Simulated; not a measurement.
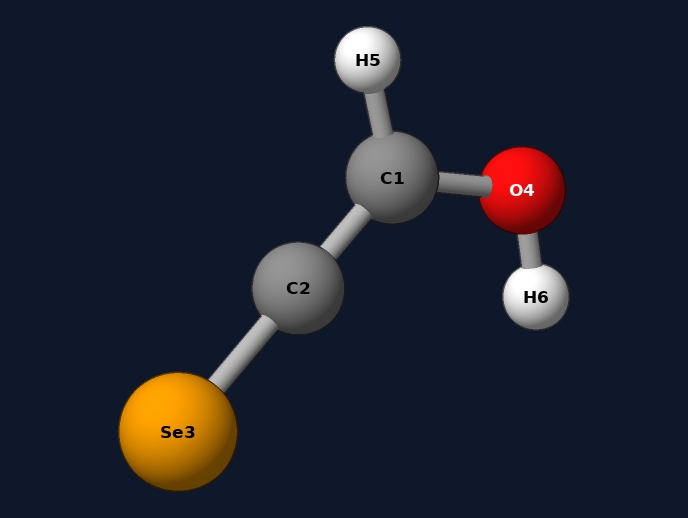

The questions are on Mulliken charges. Computed geometry: PBE-D4/def2-SVP optimisation. No frequency run is at hand to confirm it as a minimum. Method: RKS PBE-D4/def2-SVP.

Give the Mulliken charges atom by atom.

| atom | value (e) |
| --- | --- |
| C1 | −0.03 |
| C2 | −0.03 |
| Se3 | −0.01 |
| O4 | −0.19 |
| H5 | 0.07 |
| H6 | 0.18 |

Mulliken values depend strongly on the basis set and can even reverse the polarity of a bond.

Run time: the run behind this (6 atoms in its input) took 28 s of wall time on 2 threads of Arm Neoverse V1. The host was shared, and the program was a development build.
